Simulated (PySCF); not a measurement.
## C₂H₈OSi₃: excited-state calculation

System: C₂H₈OSi₃.
Method: TDDFT PBE0/def2-SVPD, vertical, gas phase, core orbitals frozen in the response (PySCF 2.14.0).

The geometry comes from this level: GFN2-xTB.

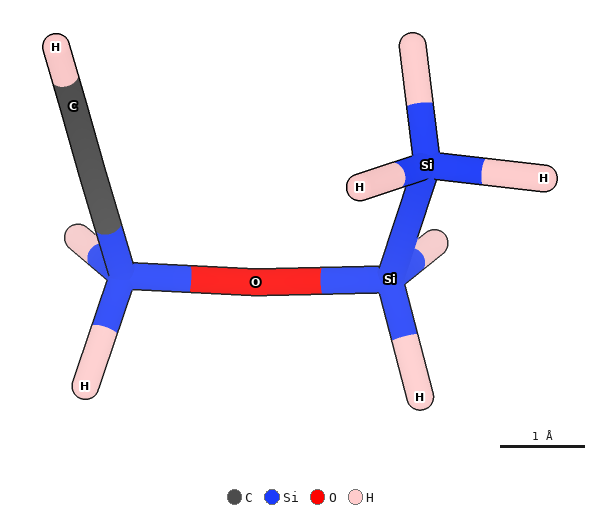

The input geometry (stick view, seen at a tilt).

## Input file
```
{"job": {"kind": "uv", "xc": "PBE0", "basis": "def2-SVPD", "nstates": 6, "ntriplets": 2}, "charge": 0, "multiplicity": 1}
C      2.006214     2.173596    -0.019719
C      1.960822     0.988329    -0.215254
Si     1.874934    -0.840411    -0.509720
O      0.386942    -1.357161    -0.139346
Si    -1.222228    -1.419907     0.090235
Si    -2.038007     0.702052     0.440169
H      2.052620     3.211350     0.150686
H      2.088770    -1.116629    -1.930890
H      2.774044    -1.543237     0.403873
H     -1.733120    -2.095538    -1.110925
H     -1.355739    -2.350755     1.217967
H     -3.506462     0.686764     0.391300
H     -1.606262     1.692899    -0.553215
H     -1.683206     1.268177     1.747739
```

The first line tells a small driver script what to run in PySCF; the rest is the geometry in Å.

Run on 1 CPU thread, shared host.

Command:
```bash
OMP_NUM_THREADS=1 python <driver script> task.json out
```

## Output
```
coarse grid: 13096 points
cycle   1  E = -1023.5380795485  dE =  4.211e-01  |g| = 7.608e-01  |ddm| = 7.782e+00
cycle   2  E = -1023.3272620512  dE =  2.108e-01  |g| = 1.273e+00  |ddm| = 2.587e+00
cycle   3  E = -1023.6499117932  dE = -3.226e-01  |g| = 1.288e-01  |ddm| = 1.519e+00
cycle   4  E = -1023.6534506089  dE = -3.539e-03  |g| = 5.662e-02  |ddm| = 2.900e-01
cycle   5  E = -1023.6540061204  dE = -5.555e-04  |g| = 3.764e-02  |ddm| = 1.145e-01
cycle   6  E = -1023.6543665305  dE = -3.604e-04  |g| = 2.516e-03  |ddm| = 4.650e-02
cycle   7  E = -1023.6543684652  dE = -1.935e-06  |g| = 5.620e-04  |ddm| = 8.348e-03
final grid: 112384 points
cycle   8  E = -1023.7900611351  dE = -1.262e-05  |g| = 6.278e-03  |ddm| = 1.003e-01
cycle   9  E = -1023.7900502780  dE =  1.086e-05  |g| = 9.850e-03  |ddm| = 1.850e-02
cycle  10  E = -1023.7900692821  dE = -1.900e-05  |g| = 7.101e-04  |ddm| = 1.070e-02
cycle  11  E = -1023.7900694226  dE = -1.405e-07  |g| = 9.593e-05  |ddm| = 1.397e-03
cycle  12  E = -1023.7900694236  dE = -1.075e-09  |g| = 8.097e-05  |ddm| = 3.432e-04
cycle  13  E = -1023.7900694253  dE = -1.704e-09  |g| = 2.150e-05  |ddm| = 1.269e-04
cycle  14  E = -1023.7900694255  dE = -1.262e-10  |g| = 3.088e-06  |ddm| = 3.843e-05
```

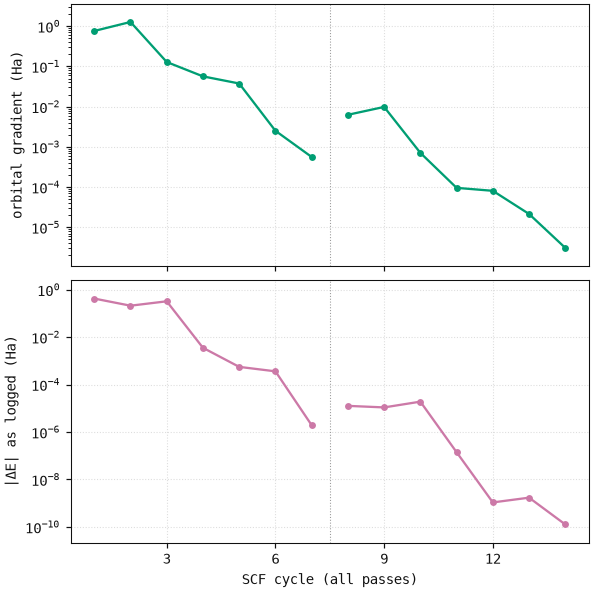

Convergence of the self-consistent field: orbital gradient and size of the energy change against the SCF cycle. The dotted line marks the change from a coarse to the final integration grid. The first 7 cycles use a coarse grid, the final grid takes over at cycle 8, and the field converges after 14 cycles in all.

```
converged SCF energy = -1023.7900694255

Static polarisability (au): isotropic 103.470, principal 84.971 104.144 121.295

Singlet excitations
state   eV       nm        f      main configurations
  1   5.9117    209.7   0.00048   H-1->L 0.69, H-1->L+2 0.10, H-3->L 0.08
  2   6.1259    202.4   0.00252   H->L 0.89
  3   6.3541    195.1   0.01174   H-2->L 0.53, H-1->L+1 0.20
  4   6.4738    191.5   0.00105   H-2->L+1 0.36, H-3->L 0.28, H-1->L 0.15
  5   6.5435    189.5   0.00120   H-3->L 0.51, H-2->L+1 0.27
  6   7.0746    175.3   0.01658   H->L+1 0.54, H->L+3 0.18, H->L+2 0.16

Triplet excitations (Tamm-Dancoff, eV): 4.9416 5.3691
```

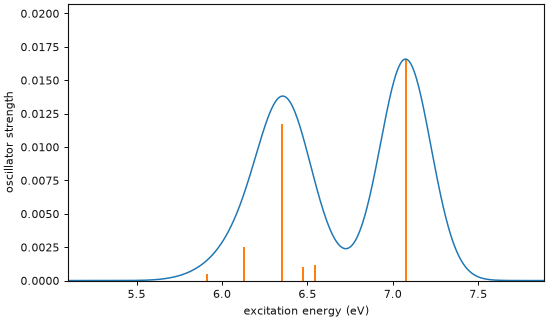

Computed excitations as sticks (degenerate states added up, dark ones marked on the axis), with a Gaussian envelope of 0.35 eV full width at half maximum, scaled to the tallest. Of the 6 states the lowest lies at 5.91 eV (f = 0.000); the strongest line is at 7.07 eV, or 175 nm (f = 0.017).

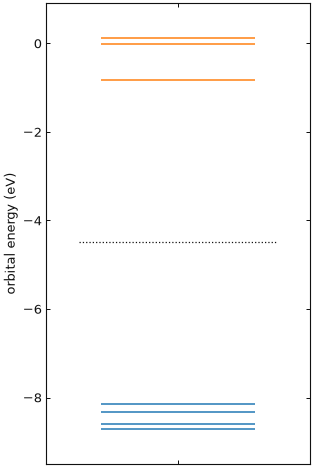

Orbital energies near the frontier; the dotted line parts filled from empty levels, and levels within 0.02 eV of each other stand side by side. Highest filled −8.13 eV, lowest empty −0.82 eV, 7.31 eV apart.

## Summary

- outcome: converged
- total energy: −1023.790069 hartree
- HOMO: −8.13 eV
- LUMO: −0.82 eV
- dipole moment: 0.64 D
- mean polarisability: 103.47 a.u.
- lowest singlet excitation: 5.91 eV
- wall time: 26 s
- peak memory: 0.77 GiB

Hardware: one thread of Arm Neoverse V2. The machine was shared with other jobs.
